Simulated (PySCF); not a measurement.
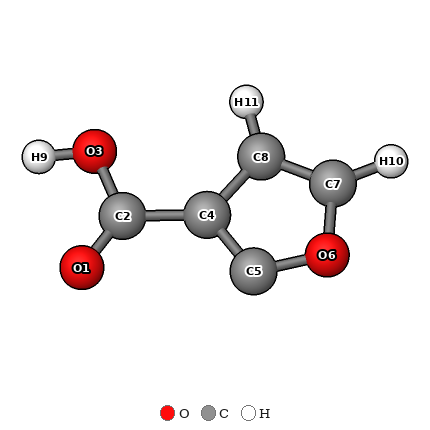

First-order isotropic EPR spectrum (fast tumbling, first derivative) of C₅H₃O₃, SMILES O=C(O)c1[c]occ1, doublet at 9.50 GHz, Lorentzian lines of 0.10 mT full width at half height, from computed g and hyperfine couplings (B3LYP/pcH-1 (IGLO-III on C and IGLO-III on O) in PySCF, at a PBE0-D3(BJ)/def2-SVP geometry (no frequency check), gas phase); values of one conformer, averaged over methyl-type rotors alone; other conformers aren't averaged in; no vibrational averaging; dilute isotopes left out. The SMILES is one Lewis form and needn't show where the spin sits.

### Give g and the hyperfine couplings.

g_iso = 2.0020, which centres the spectrum at 339.0 mT; it spans 0.7 mT.

```csv
nuclei,isotope,a (mT),a (MHz)
H10,¹H,0.34,9.5
H11,¹H,0.32,8.9
```

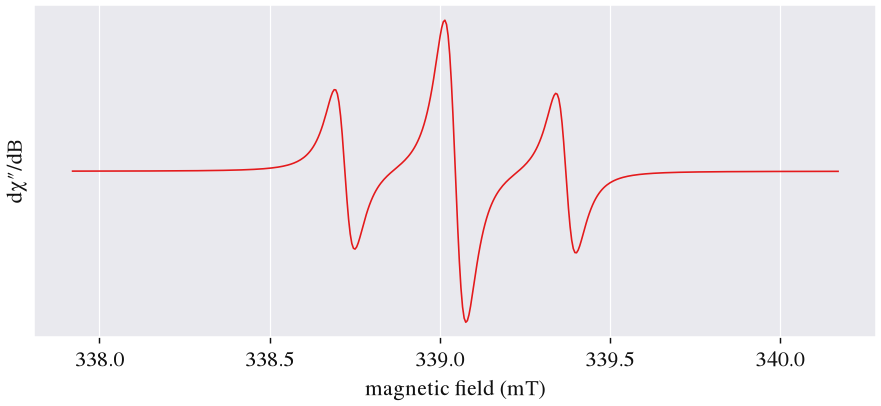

Cost: the PySCF run behind this (11 atoms in its input) took 49 s (wall time) on one thread (processor not recorded).
